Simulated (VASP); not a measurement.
# Zr: surface energy and work function by face, part 5 of 5

Which face of Zr is cheapest, and which holds its electrons hardest?

VASP 6.6.1; r2SCAN; plane waves and PAW (Zr_sv).

So far. Step 5 (Potential and states of the slab, 8 atoms, face …): The vacuum level lies 4.26 eV above the Fermi level at the upper face; both faces agree, as the slab has next to no dipole. Step 6 (Surface relaxation, 12 atoms, face Zr(10-10)): The run ended after 10 ionic steps, 0.046 eV below its first step, once the forces on the free atoms met EDIFFG = -0.03.

## Step 7: Vacuum level and density of states, 12 atoms, face Zr(10-10)

Input file INCAR:

```
SYSTEM = Zr
PREC = Normal
ENCUT = 320
EDIFF = 1E-06
NELM = 120
ISMEAR = 1
SIGMA = 0.15
LREAL = .FALSE.
ALGO = Normal
METAGGA = R2SCAN
LASPH = .TRUE.
NBANDS = 89
LORBIT = 11
LWAVE = .FALSE.
LCHARG = .TRUE.
KPAR = 4
IDIPOL = 3
LDIPOL = .TRUE.
DIPOL = 0.5 0.5 0.5
LVHAR = .TRUE.
LVACPOTAV = .TRUE.
NEDOS = 1500
```

Input file POSCAR:

```
Zr
1.0
    3.2455109009      0.0000000000      0.0000000000
    0.0000000000      5.1498710746      0.0000000000
    0.0000000000      0.0000000000     29.9903727383
Zr
12
Direct
    0.0000000000      0.0000000000      0.2535345434
    0.5000000000      0.0000000000      0.3432813914
    0.5000000000      0.5000000000      0.2824804631
    0.0000000000      0.0000000000      0.4370420458
    0.0000000000      0.5000000000      0.3748299897
    0.5000000000      0.0000000000      0.5314430278
    0.5000000000      0.5000000000      0.4685569722
    0.0000000000      0.0000000000      0.6251700103
    0.0000000000      0.5000000000      0.5629579542
    0.5000000000      0.0000000000      0.7175195369
    0.5000000000      0.5000000000      0.6567186086
    0.0000000000      0.5000000000      0.7464654566
```

Input file KPOINTS:

```
Automatic mesh
0
Gamma
9 6 1
0 0 0
```

Potentials, in the order of the species: Zr_sv (PBE family, release 64).

Launch:

```sh
$ mpirun -np 4 vasp_std
```

The program printed:

```text
[... set-up lines as in an earlier step ...]
 entering main loop
       N       E                     dE             d eps       ncg     rms          rms(c)
DAV:   1     0.929931154185E+03    0.92993E+03   -0.63955E+04  4472   0.109E+03
DAV:   2    -0.196078495015E+03   -0.11260E+04   -0.10924E+04  3956   0.385E+02
DAV:   3    -0.321193246928E+03   -0.12511E+03   -0.12153E+03  5816   0.758E+01
DAV:   4    -0.349493807413E+03   -0.28301E+02   -0.27988E+02  6112   0.342E+01
DAV:   5    -0.353296648376E+03   -0.38028E+01   -0.37947E+01  5432   0.108E+01    0.430E+01
DAV:   6    -0.301596168562E+03    0.51700E+02   -0.16680E+02  5351   0.395E+01    0.243E+01
DAV:   7    -0.370294493118E+03   -0.68698E+02   -0.12207E+03  5067   0.444E+01    0.301E+01
DAV:   8    -0.273126118968E+03    0.97168E+02   -0.13678E+02  4989   0.255E+01    0.152E+01
DAV:   9    -0.270387385915E+03    0.27387E+01   -0.58390E+01  4984   0.128E+01    0.873E+00
DAV:  10    -0.269255186949E+03    0.11322E+01   -0.12765E+01  4984   0.743E+00    0.480E+00
DAV:  11    -0.269492699391E+03   -0.23751E+00   -0.19994E+00  4928   0.419E+00    0.326E+00
DAV:  12    -0.269326565366E+03    0.16613E+00   -0.58852E-01  4992   0.270E+00    0.223E+00
DAV:  13    -0.269263167475E+03    0.63398E-01   -0.35821E-01  4840   0.244E+00    0.121E+00
DAV:  14    -0.269252547269E+03    0.10620E-01   -0.38311E-01  4792   0.233E+00    0.799E-01
DAV:  15    -0.269258078880E+03   -0.55316E-02   -0.67607E-02  4863   0.743E-01    0.566E-01
DAV:  16    -0.269260989478E+03   -0.29106E-02   -0.11317E-02  4783   0.379E-01    0.319E-01
DAV:  17    -0.269258689648E+03    0.22998E-02   -0.76987E-03  5087   0.351E-01    0.945E-02
DAV:  18    -0.269260130998E+03   -0.14413E-02   -0.17828E-03  4928   0.129E-01    0.605E-02
DAV:  19    -0.269260782442E+03   -0.65144E-03   -0.95720E-04  4879   0.914E-02    0.371E-02
DAV:  20    -0.269261302988E+03   -0.52055E-03   -0.37518E-04  4551   0.557E-02    0.201E-02
DAV:  21    -0.269261512729E+03   -0.20974E-03   -0.10881E-04  4536   0.358E-02    0.181E-02
DAV:  22    -0.269261664026E+03   -0.15130E-03   -0.11529E-04  4391   0.401E-02    0.908E-03
DAV:  23    -0.269261771518E+03   -0.10749E-03   -0.61747E-05  4311   0.275E-02    0.762E-03
DAV:  24    -0.269261867651E+03   -0.96133E-04   -0.29291E-05  4221   0.234E-02    0.379E-03
DAV:  25    -0.269261926762E+03   -0.59111E-04   -0.14583E-05  3734   0.119E-02    0.263E-03
DAV:  26    -0.269261976255E+03   -0.49493E-04   -0.11517E-05  3814   0.142E-02    0.196E-03
DAV:  27    -0.269261989403E+03   -0.13148E-04   -0.49072E-06  3758   0.123E-02    0.150E-03
DAV:  28    -0.269262000188E+03   -0.10785E-04   -0.36152E-06  3355   0.103E-02    0.607E-04
DAV:  29    -0.269262007821E+03   -0.76334E-05   -0.18509E-06  2800   0.636E-03    0.476E-04
DAV:  30    -0.269262009587E+03   -0.17657E-05   -0.12834E-06  2631   0.645E-03    0.231E-04
DAV:  31    -0.269262013007E+03   -0.34202E-05   -0.11209E-06  2655   0.606E-03    0.155E-04
DAV:  32    -0.269262015963E+03   -0.29560E-05   -0.20976E-06  2888   0.767E-03    0.260E-04
DAV:  33    -0.269262009887E+03    0.60761E-05   -0.47116E-06  3536   0.120E-02    0.292E-04
DAV:  34    -0.269262014790E+03   -0.49034E-05   -0.33744E-06  3175   0.102E-02    0.212E-04
DAV:  35    -0.269262014302E+03    0.48792E-06   -0.13138E-06  2629   0.651E-03
 [... a notice as in an earlier step ...]

   1 F= -.26926201E+03 E0= -.26925724E+03  d E =-.143339E-01
```

Elapsed: 6.2 min, on 4 MPI ranks of Intel Xeon Platinum 8488C (Sapphire Rapids), shared host; peak memory 1.6 GiB.

OUTCAR, selected parts (step 7):

```text
   NELECT =     144.0000    total number of electrons

 dipolmoment           0.000000      0.000000      0.000000 electrons x Angstroem

 E-fermi :   3.4755

 k-point     1 :       0.0000    0.0000    0.0000
  band No.  band energies     occupation
    ...
     65       3.0029      2.00008
     66       3.0416      2.00034
     67       3.1349      2.00606
     68       3.1390      2.00674
     69       3.4231      1.55316
     70       3.6449     -0.06772
     71       3.9322     -0.00015
     72       4.0028     -0.00001
     73       4.1673     -0.00000
     74       4.2717     -0.00000
    ...

  Total       -5.7650110     -4.0289637     -1.5858344      0.0000000      0.0000000      0.0000000
  in kB      -18.4267791    -12.8778288     -5.0688229      0.0000000      0.0000000      0.0000000
  external PRESSURE =     -12.1244770 kB  Pullay stress =       0.0000000 kB

 POSITION                                       TOTAL-FORCE (eV/Angst)
 -----------------------------------------------------------------------------------
      0.00000      0.00000      7.60360         0.000000      0.000000      0.015399
      1.62276      0.00000     10.29514         0.000000      0.000000      0.020458
      1.62276      2.57494      8.47169         0.000000      0.000000     -0.003580
      0.00000      0.00000     13.10705         0.000000      0.000000      0.002353
      0.00000      2.57494     11.24129         0.000000      0.000000      0.007185
      1.62276      0.00000     15.93817         0.000000      0.000000     -0.004939
      1.62276      2.57494     14.05220         0.000000      0.000000      0.004939
      0.00000      0.00000     18.74908         0.000000      0.000000     -0.007185
      0.00000      2.57494     16.88332         0.000000      0.000000     -0.002353
      1.62276      0.00000     21.51868         0.000000      0.000000      0.003580
      1.62276      2.57494     19.69524         0.000000      0.000000     -0.020458
      0.00000      2.57494     22.38678         0.000000      0.000000     -0.015399
 -----------------------------------------------------------------------------------
    total drift:                               -0.000000      0.000000      0.000000

  FREE ENERGIE OF THE ION-ELECTRON SYSTEM (eV)
  ---------------------------------------------------
  free  energy   TOTEN  =      -269.2620143025 eV

  energy  without entropy=     -269.2476804330  energy(sigma->0) =     -269.25723635

 vacuum level on the upper side and lower side of the slab         7.217         7.217

[... 8 parts as in an earlier step ...]

[... 9 further parts left out ...]
```

This step gave:

```yaml
electronic_cycles: 35
energy_at_zero_smearing: -269.2572 eV
dipole_moment: 0, 0, 0 e·Å
vacuum_levels: 7.217, 7.217 eV
work_functions_of_the_upper_and_lower_face: 3.741, 3.741 eV
```

The planar average of the electrostatic potential oscillates, so the rows of the table below give means over windows of 2.78 Å about each position, cut where the curve ends. Its maxima inside the range that stand out by 2 % of the span (Å: eV): 9.4: -3.23, 12.2: -2.88, 15.0: -2.66, 17.8: -2.88, 20.6: -3.23. Its minima: 8.0: -15.1, 10.8: -14.2, 13.6: -14.2, 16.4: -14.2, 19.2: -14.2, 22.0: -15.1.

Zero at the Fermi level. Planar average of the electrostatic potential against height; means over each step:

| height (Å) | planar average of the electrostatic potential (eV) |
| --- | --- |
| 1.39 | 3.74 |
| 4.17 | 3.67 |
| 6.95 | -5.12 |
| 9.73 | -9.20 |
| 12.51 | -8.90 |
| 15.29 | -8.79 |
| 18.07 | -8.90 |
| 20.85 | -9.38 |
| 23.63 | -1.29 |
| 26.41 | 3.72 |
| 29.19 | 3.74 |

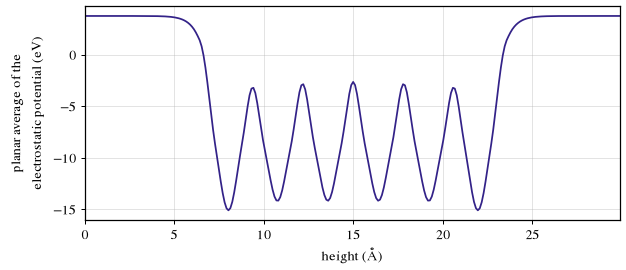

Planar average of the electrostatic potential, plotted against height.

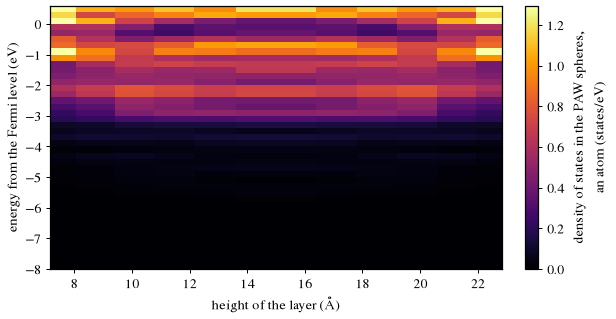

Density of states in the PAW spheres, an atom over height of the layer and energy from the Fermi level.

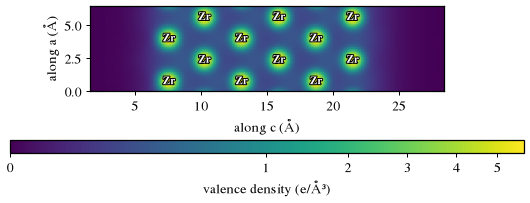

Valence density in the ca plane at fractional y = 0.000, with atoms of Zr within 0.2 Å of it. It is the smooth field of the valence electrons, not physical close to the nuclei. The map starts off the cell's origin, so that atoms lie inside it. The colour scale is stretched toward low values. The far vacuum is left out of the map.

The map of layer states is cut here 0.5 eV above the Fermi level, so it leaves out the states above that.

The vacuum level lies 3.74 eV above the Fermi level at the upper face; both faces agree, as the slab has next to no dipole.

The program found no field-free point at its default tolerance, but its printed level agrees with the flat part of the planar average.

On this mesh the fine structure of the density of states is sampling noise, and high empty states may be cut by the number of bands.

## Step 8: The faces side by side

This step: surfaces of a metal, r2SCAN; plane waves and PAW (VASP 6.6.1).

This step runs nothing: it gathers the runs above.

Symmetric slabs, all atoms free. All faces:

| face | layers | area a surface atom (Å²) | work function (eV) | surface energy as cut (J/m²) | surface energy relaxed (J/m²) | change of the top spacing (%) |
| --- | --- | --- | --- | --- | --- | --- |
| Zr(0001) | 8 | 9.122 | 4.265 | 1.861 | 1.77 | -6.14 |
| Zr(10-10) | 12 | 16.71 | 3.741 | 1.844 | 1.822 | -7.34 |

Each surface energy is the slab's energy less its number of atoms times the bulk energy of -22.7548 eV, over twice the cell's area.

## Step 9: What came out

```yaml
zr_0001: 1.77 J/m², 4.26 eV
zr_10_10: 1.82 J/m², 3.74 eV
```

**Reading.** The cheapest face is Zr(0001) at 1.77 J/m², against 1.82 for Zr(10-10). The work functions are 4.26 eV for Zr(0001) and 3.74 eV for Zr(10-10). The densest face has the highest work function, as the smoothing of the electron density over an open face lowers the surface dipole. The two cheapest faces differ by under 4 %, which one mesh and one thickness don't resolve. The top spacing changes by -6.1 % on Zr(0001) and -7.3 % on Zr(10-10). Of the two ends of the prism face, the one with the short outer spacing was run. One thickness was run for each face, and bulk and slab meshes don't match, which leaves some hundredths of a J/m². The cells are 1 × 1 and can't reconstruct.

[Lines on the potential files, build, host, timing and source positions are cut from VASP's logs without a mark.]

[Logs are printed without paths, hosts, clocks, repeated set-up lines and the standing remarks that a program may print on its own settings, such as how far it seeks lower states.]

[Hosts, paths, dates, database ids (printed as entryN), source tags and the programs' standing remarks are cut or masked in the printed files.]

[Runs that stopped without an error message from VASP are left out.]

[In band tables of VASP the shares of atoms and orbitals are scaled to a sum of 1 inside the atoms' spheres.]
